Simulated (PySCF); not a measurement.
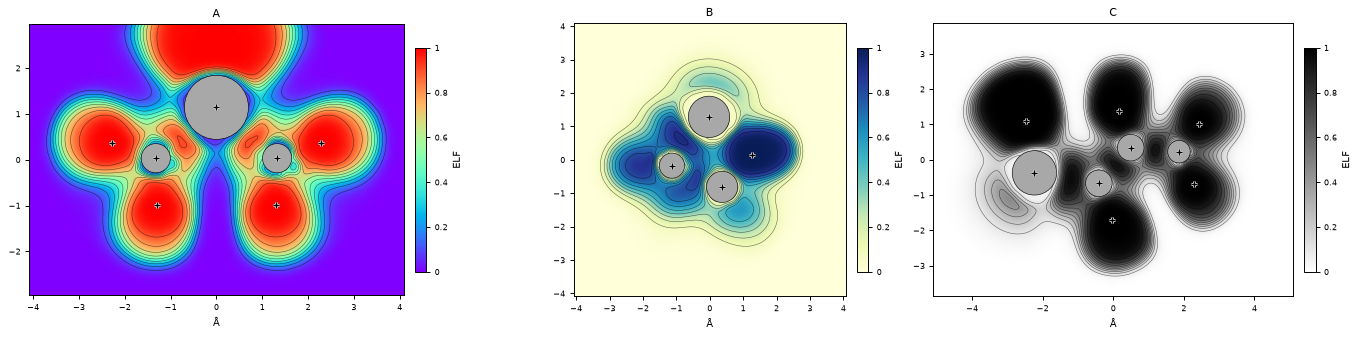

The electron localisation function of 3 systems, each on a plane through atoms (crosses mark nuclei in the plane; grey discs cover the cores).

Theory: PySCF, Gaussian-basis quantum chemistry of an isolated molecule with PySCF, energy and nuclear gradient, functional PBE0.

System 1: CH7B2Si (charge +1), the plane of atoms C1, Si4 and H11. Geometry: PBE0-D3(BJ)/pcseg-1.

```xyz
11

C    -1.1580    0.0316   -0.0446
B     0.1401    0.5767   -0.4492
B    -0.9804   -0.1222   -1.6709
Si   -2.6178    0.8955   -0.7391
H     1.2613    0.8203   -0.1534
H    -1.2802   -0.7406    0.7170
H    -0.8375   -1.0692   -2.3775
H     0.0574    0.7074   -1.8225
H    -2.6360    2.3685   -0.8255
H    -3.8742    0.1258   -0.7962
H    -1.8746    0.6504   -2.2556
```

System 2: H4N2Si, the molecular plane. Geometry: PBE0-D4/def2-SVP.

```yaml
atoms:
  - { symbol: N, position_ang: [-1.5611, -1.3704, -1.0706] }
  - { symbol: N, position_ang: [0.9213, -1.7523, -0.2329] }
  - { symbol: Si, position_ang: [0.0613, -1.2960, -1.6604] }
  - { symbol: H, position_ang: [-1.8773, -1.6165, -0.1368] }
  - { symbol: H, position_ang: [-2.3384, -1.1495, -1.6819] }
  - { symbol: H, position_ang: [0.5403, -1.9917, 0.6781] }
  - { symbol: H, position_ang: [1.9329, -1.8101, -0.2415] }
```

System 3: C2H7NSi (SMILES N/C=C/[SiH3]), the plane of atoms C2, Si4 and H10. Geometry: B3LYP-D3(BJ)/def2-SVP.

```xyz
11

C    -1.7697    0.2947   -0.0147
C    -1.0044   -0.0420   -1.0802
N    -2.6173    1.3687    0.0899
Si    0.1662   -1.4742   -1.0551
H    -3.3352    1.3516    0.8025
H    -2.8603    1.8746   -0.7540
H    -1.7160   -0.3008    0.9056
H    -1.0856    0.5758   -1.9853
H     1.5934   -1.0648   -1.2501
H     0.0557   -2.1605    0.2696
H    -0.1308   -2.4750   -2.1284
```

### Match each panel to its system.

Panel A is system 2, H4N2Si: the plane holds N, Si and H. Si–N (1.73 Å): the ELF peaks at about 0.90 between the atoms (a shared but strongly polarised pair). Panel B is system 1, CH7B2Si: the plane holds C, B, Si and H. C–Si (1.83 Å): the ELF peaks at about 0.90 between the atoms, as expected for localised, covalent bonding. Panel C is system 3, C2H7NSi: the plane holds C, N, Si and H. C–C (1.35 Å): the ELF peaks at about 0.95 between the atoms (localised, covalent bonding).

Time and hardware: 3 timed runs behind this (inputs of 7 to 11 atoms) needed 16 to 35 s of wall time each, on 2 threads of Intel Xeon Platinum 8175M (Skylake/Cascade Lake) or Intel Xeon Platinum 8259CL (Skylake/Cascade Lake). The hosts were shared with other jobs, which can slow a run.
